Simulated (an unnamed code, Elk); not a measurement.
# Bonding as seen by X-rays: Ca2Ir

Structure refinements treat a crystal as free atoms side by side. For a made-up structure of Ca2Ir (cell and positions from a PBE relaxation) the runs below show what the calculated density changes in F(hkl).

Program: Elk 11.2.3 (patched build). Level of theory: DFT, PBE, all-electron APW+lo, Dirac cores, scalar-relativistic bands, static density, no spin. Results are calculated unless marked as measured.

The structure was built from a prototype and need not be the compound's stable phase.

### 1. The structure

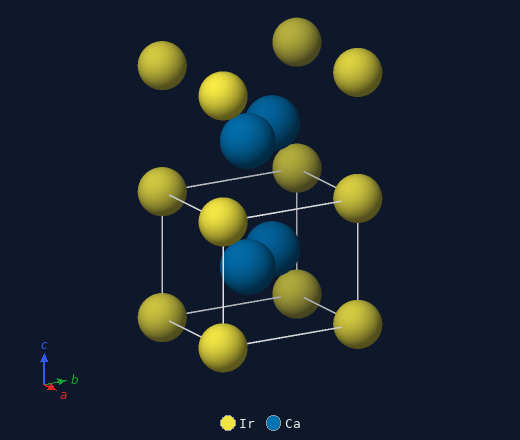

The starting structure, seen slightly off an axis (iridium yellow, calcium blue). 1×1×2 cells are drawn. Some periodic images of atoms are drawn too.

Structure file:

```cif
data_structure
_symmetry_space_group_name_H-M 'P6/mmm'
_symmetry_Int_Tables_number 191
_cell_length_a 4.9128
_cell_length_b 4.9128
_cell_length_c 3.1326
_cell_angle_alpha 90.000
_cell_angle_beta 90.000
_cell_angle_gamma 120.000
_cell_volume 65.48
loop_
_atom_site_label
_atom_site_type_symbol
_atom_site_symmetry_multiplicity
_atom_site_Wyckoff_symbol
_atom_site_fract_x
_atom_site_fract_y
_atom_site_fract_z
_atom_site_occupancy
Ir1 Ir 1 a 0.00000 0.00000 0.00000 1
Ca1 Ca 2 d 0.66667 0.33333 0.50000 1
```

### 2. Ground state and structure factors

An all-electron density is needed, since X-rays see the cores too. Task 0 finds the density and task 195 Fourier-transforms it; tshift is off so that phases refer to the origin typed.

elk.in

```
tasks
  0
  195

xctype
  20

spinpol
  .false.

rgkmax
  7.0

gmaxvr
  14.0

lmaxo
  7

lmaxapw
  8

swidth
  0.002

tshift
  .false.

ramdisk
  .false.

hmaxvr
  5.5

maxscl
  120

epspot
  1e-06

sppath
  './'

avec
  9.28386386890 0.00000000000 0.00000000000
  -4.64193193445 8.04006195575 0.00000000000
  0.00000000000 0.00000000000 5.91976503510

atoms
  2
  'Ir.in'
  1
  0.0000000000 -0.0000000000 0.0000000000   0.000000 0.000000 0.000000
  'Ca.in'
  2
  0.6666666667 0.3333333333 0.5000000000   0.000000 0.000000 0.000000
  0.3333333333 0.6666666667 0.5000000000   0.000000 0.000000 0.000000

ngridk
  5 5 7
```

The run is started by

```bash
$ OMP_NUM_THREADS=4 elk
```

Numbers of over 12 decimals in the logs are rounded to 6 here.

Output:

```text
┌─────────────────────────┐
│ Elk code version 11.2.3 │
└─────────────────────────┘

All units are atomic (Hartree, Bohr, etc.)

┌─────────────────────────────────────────────────┐
│ Ground-state run starting from atomic densities │
└─────────────────────────────────────────────────┘

Lattice vectors :
   9.283863869       0.000000000       0.000000000
  -4.641931934       8.040061956       0.000000000
   0.000000000       0.000000000       5.919765035

Reciprocal lattice vectors :
  0.6767855923      0.3907423439      -0.000000000
   0.000000000      0.7814846878       0.000000000
   0.000000000      -0.000000000       1.061390996

Unit cell volume      :    441.8680785
Brillouin zone volume :   0.5613671264

Muffin-tin inner radius fraction :   0.1000000000E-01

Nuclei treated as point charges

Species : 1 (Ir)
 parameters loaded from : Ir.in
 name : iridium
 nuclear charge    :   -77.00000000
 electronic charge :    77.00000000
 atomic mass :    350390.1562
 muffin-tin radius :    2.800000000
 number of radial points in muffin-tin :   1393
 inner part over the whole radius :   0.9964929683E-02
 number on inner part of muffin-tin    :   1000
 approximate nuclear radius :   0.1024342351E-03
 number of mesh points to nuclear radius :    522
 atomic positions (lattice), magnetic fields (Cartesian) :
  1 :   0.00000000  0.00000000  0.00000000    0.00000000  0.00000000  0.00000000

Species : 2 (Ca)
 parameters loaded from : Ca.in
 name : calcium
 nuclear charge    :   -20.00000000
 electronic charge :    20.00000000
 atomic mass :    73057.72475
 muffin-tin radius :    2.400000000
 number of radial points in muffin-tin :    993
 inner part over the whole radius :   0.9970789793E-02
 number on inner part of muffin-tin    :    698
 approximate nuclear radius :   0.6614485811E-04
 number of mesh points to nuclear radius :    321
 atomic positions (lattice), magnetic fields (Cartesian) :
  1 :  -0.33333333  0.33333333  0.50000000    0.00000000  0.00000000  0.00000000
  2 :   0.33333333 -0.33333333  0.50000000    0.00000000  0.00000000  0.00000000

Total number of atoms per unit cell :    3
Total muffin-tin volume :    207.7639942
 ratio of muffin-tin to unit cell volume :   0.4701946221

Spin treatment :
 spin-unpolarised

Number of Bravais lattice symmetries :   24
Number of crystal symmetries         :   24
Crystal has inversion symmetry
Real symmetric eigensolver will be used

k-point grid :      5     5     7
k-point offset :    0.000000000       0.000000000       0.000000000
k-point set is reduced with full crystal symmetry group
Total number of k-points :       20

Muffin-tin radius times maximum |G+k| :    7.000000000
 using average radius
Maximum |G+k| for APW functions       :    2.763157895
Maximum (1/2)|G+k|²                   :    3.817520776
Maximum |G| for potential and density :    14.00000000
Constant for pseudocharge density :   10
 order of it for each species :   17  17
 order of it for pair densities of each species (exact exchange by exxq0 0: 18) :   12   8
Radial integration step length :    1

G-vector grid sizes :     42    42    27
Number of G-vectors :    20589

Maximum angular momentum used for
 APW functions            :    8
 outer part of muffin-tin :    7
 inner part of muffin-tin :    2

Total nuclear charge    :   -117.0000000
Total core charge       :    68.00000000
Total valence charge    :    49.00000000
Total excess charge     :    0.000000000
Total electronic charge :    117.0000000

Effective Wigner radius, rₛ :   0.9660643422

Number of empty states         :     12
Total number of valence states :     37
Total number of core states    :     68

Third-order local-orbitals added for an l without core states : T
Total number of local-orbitals :     54

Exchange-correlation functional :     20     0     0
 Perdew-Burke-Ernzerhof, Phys. Rev. Lett. 77, 3865 (1996)
 gradient requirement :    1
 generalised gradient approximation (GGA)

Smearing type :    3
 Fermi-Dirac
Smearing width :   0.2000000000E-02
[...]
exchange                    :     -415.23829714443
 correlation                 :     -6.363445
 electron entropic           :    -0.63454856088557E-03
 total energy                :     -19219.402801002

Density of states at Fermi energy :    46.65559324
 (states/Hartree/unit cell)

Estimated indirect band gap :   0.5843740424E-02
 from k-point 13 to k-point 20
Estimated direct band gap   :   0.1659400701E-01
 at k-point 15

Charges :
 core                        :    68.00000000
 valence                     :    49.00000000
 interstitial                :    4.128895395
 muffin-tins (core leakage)
  species : 1 (Ir)
   atom 1                    :    76.32580400     (  0.2591771525E-03)
  species : 2 (Ca)
   atom 1                    :    18.27265030     ( -0.1985920921E-06)
   atom 2                    :    18.27265030     ( -0.1985920921E-06)
 total in muffin-tins        :    112.8711046
 total calculated charge     :    116.9994910
 total charge                :    117.0000000
 error                       :   0.5090476803E-03

RMS change in Kohn-Sham potential (target) :   0.2454358621     (  0.1000000000E-05)
Absolute change in total energy (target)   :   0.1405414356E-01 (  0.1000000000E-03)

[... loops 3 to 14 left out ...]

┌──────────────────┐
│ Loop number : 15 │
└──────────────────┘

Energies :
 Fermi                       :     0.240832
 sum of occupied eigenvalues :     -11759.249017496
 electron kinetic            :      21725.590326121
 core electron kinetic       :      20870.369880497
 Coulomb                     :     -40522.897244721
 Coulomb potential           :     -32934.152261685
 nuclear-nuclear             :     -1535.8416800228
 electron-nuclear            :     -45070.990108017
 Hartree                     :      6083.9345433184
 Madelung                    :     -24055.821113879
 xc potential                :     -550.68708193168
 exchange                    :     -415.23017149583
 correlation                 :     -6.365084
 electron entropic           :    -0.11749622950313E-02
 total energy                :     -19218.903348674

Density of states at Fermi energy :    92.44651938
 (states/Hartree/unit cell)

Estimated indirect band gap :   0.1875632633E-02
 from k-point 18 to k-point 20
Estimated direct band gap   :   0.1899379407E-02
 at k-point 18

Charges :
 core                        :    68.00000000
 valence                     :    49.00000000
 interstitial                :    4.262462516
 muffin-tins (core leakage)
  species : 1 (Ir)
[...]
species : 2 (Ca)
[...]
total in muffin-tins        :    112.7375375
 total calculated charge     :    116.9995147
 total charge                :    117.0000000
 error                       :   0.4852862165E-03

RMS change in Kohn-Sham potential (target) :   0.8019535434E-06 (  0.1000000000E-05)
Absolute change in total energy (target)   :   0.4362922846E-04 (  0.1000000000E-03)

Convergence targets achieved

┌──────────────────┐
│ Loop number : 16 │
└──────────────────┘

Energies :
 Fermi                       :     0.240832
 sum of occupied eigenvalues :     -11759.249026290
 electron kinetic            :      21725.590338640
 core electron kinetic       :      20870.369884672
 Coulomb                     :     -40522.897252327
 Coulomb potential           :     -32934.152251994
 nuclear-nuclear             :     -1535.8416800228
 electron-nuclear            :     -45070.990134586
 Hartree                     :      6083.9345622816
 Madelung                    :     -24055.821126330
 xc potential                :     -550.68711293607
 exchange                    :     -415.23017205701
 correlation                 :     -6.365084
 electron entropic           :    -0.11749613760108E-02
 total energy                :     -19218.903344335

Density of states at Fermi energy :    92.44642527
 (states/Hartree/unit cell)

Estimated indirect band gap :   0.1875649952E-02
 from k-point 18 to k-point 20
Estimated direct band gap   :   0.1899394383E-02
 at k-point 18

Charges :
 core                        :    68.00000000
 valence                     :    49.00000000
 interstitial                :    4.262462106
 muffin-tins (core leakage)
  species : 1 (Ir)
   atom 1                    :    76.17297595     (  0.2475516833E-03)
  species : 2 (Ca)
   atom 1                    :    18.28228097     ( -0.1986125255E-06)
   atom 2                    :    18.28228097     ( -0.1986125255E-06)
 total in muffin-tins        :    112.7375379
 total calculated charge     :    116.9995147
 total charge                :    117.0000000
 error                       :   0.4852859993E-03

┌──────────────────────────────┐
│ Self-consistent loop stopped │
└──────────────────────────────┘

Warning : core states of species 1 leak from the muffin-tin :   0.2475516833E-03

Wrote STATE.OUT
```

The job ended after 21 s (4 threads of Intel Xeon Platinum 8259CL at 2.50GHz (Skylake/Cascade Lake), shared host; peak memory 0.16 GiB).

SFACRHO.OUT:

```text

h k l indices transformed by vhmat matrix:
   1.000000000       0.000000000       0.000000000    
   0.000000000       1.000000000       0.000000000    
   0.000000000       0.000000000       1.000000000    

      h      k      l  multipl.   |H|            Re(F)            Im(F)           |F|

      0      0      0      1   0.0000000       117.00000      0.46413189E-16   117.00000    
      0      1      0      6  0.78148469       54.991502      0.30660757E-14   54.991502    
      0      0     -1      2   1.0613910       37.385291      0.99255134E-14   37.385291    
     -1      0     -1     12   1.3180551       79.581623     -0.30660757E-14   79.581623    
     -2      1      0      6   1.3535712       93.151470      0.16330588E-15   93.151470    
     -2      0      0      6   1.5629694       48.844778      0.15330379E-14   48.844778    
     -2      1     -1     12   1.7200889       35.043619      0.13624967E-13   35.043619    
      0      2     -1     12   1.8892920       70.949944     -0.61321514E-14   70.949944    
      2      1      0     12   2.0676141       45.425638      0.76651893E-14   45.425638    
      0      0     -2      2   2.1227820       78.890784     -0.14349723E-13   78.890784    
     -1      1     -2     12   2.2620614       44.186820      0.15330379E-14   44.186820    
      2     -3     -1     24   2.3241297       65.019721      0.15330379E-14   65.019721    
     -3      0      0      6   2.3444541       75.236028      0.93898569E-14   75.236028    
      1     -2      2     12   2.5176096       72.646454      0.25197873E-14   72.646454    
     -3      3      1     12   2.5735220       32.264902      0.23594411E-14   32.264902    
      2     -2      2     12   2.6361101       41.771777     -0.30660757E-14   41.771777    
     -4      2      0      6   2.7071424       69.841206      0.16041602E-17   69.841206    
      3      1      0     12   2.8176831       40.577795      0.30660757E-14   40.577795
```

Elk indexes on the primitive cell of elk.in and gives |H| = 4π sin θ/λ in inverse bohr. Below, one row stands for each form hkl of the conventional cell (m members, Friedel mates merged), F is for one primitive cell and the density is static (no thermal factor). Free-atom factors are Waasmaier and Kirfel's, and R is Σm||F|−|F'||/Σm|F|.

```csv
hkl,m,sin θ/λ (Å⁻¹),"abs F, DFT",neutral atoms,diff.
100,6,0.117,54.992,54.864,+0.128
001,2,0.160,37.385,37.472,-0.087
101,12,0.198,79.582,79.683,-0.101
110,6,0.203,93.151,93.327,-0.176
200,6,0.235,48.845,49.146,-0.301
111,12,0.259,35.044,35.265,-0.221
201,12,0.284,70.950,70.986,-0.036
210,12,0.311,45.426,45.564,-0.138
002,2,0.319,78.891,78.964,-0.073
102,12,0.340,44.187,44.248,-0.061
211,24,0.349,65.020,65.034,-0.015
300,6,0.353,75.236,75.311,-0.075
112,12,0.379,72.647,72.642,+0.004
301,12,0.387,32.265,32.316,-0.052
```

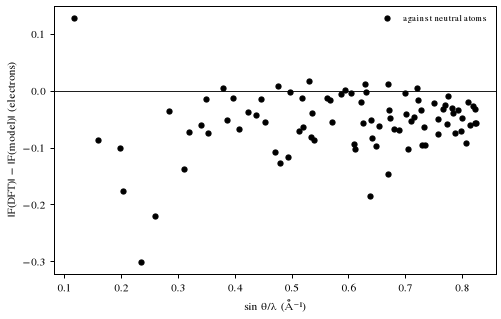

Difference between the calculated structure factors and the independent-atom ones.

### 3. The highest occupied states alone

An energy window below the Fermi level keeps the highest occupied states, to see at which angles they scatter; shallow core shells can lie inside it and anion s states outside. No new self-consistency is needed.

elk.in, as its differences from that of step 2:

```diff
@@ -1,3 +1,2 @@
 tasks
-  0
   195
@@ -40,2 +39,5 @@
 
+wsfac
+  -0.310410 0.540830
+
 sppath
```

The run is started by

```bash
$ OMP_NUM_THREADS=4 elk
```

Output:

```text
┌─────────────────────────────────┐
│ Elk code version 11.2.3 started │
└─────────────────────────────────┘

Info(readinput): the functional depends on the density's gradient
 muffin-tin radial points multiplied by    2.00000
 (not where nrmtscf is given)

┌────────────────────┐
│ Current task : 195 │
└────────────────────┘

Info(sfacrho): density structure factors written to SFACRHO.OUT

 Energy window :  -0.3104100000      0.5408300000

┌──────────────────┐
│ Elk code stopped │
└──────────────────┘
```

Wall time 8.5 s (4 threads); peak memory 0.16 GiB; 11 s of CPU time.

States within 15 eV below the Fermi level hold 13.00 electrons; any levels below the window count with the cores. Their amplitudes can exceed the total, where window and core parts have opposite phase:

```csv
hkl,sin θ/λ (Å⁻¹),"abs F, window","abs F, all"
100,0.117,5.548,54.992
001,0.160,3.920,37.385
101,0.198,2.662,79.582
110,0.203,2.442,93.151
200,0.235,1.502,48.845
111,0.259,1.045,35.044
201,0.284,0.995,70.950
210,0.311,0.409,45.426
002,0.319,0.595,78.891
102,0.340,0.203,44.187
```

(Part 1 of 2 ends here.)

[Logs are printed without paths, hosts, clocks, repeated set-up lines and the standing remarks that a program may print on its own settings, such as how far it seeks lower states.]

[Hosts, paths, dates, database ids (printed as entryN), source tags and the programs' standing remarks are cut or masked in the printed files.]
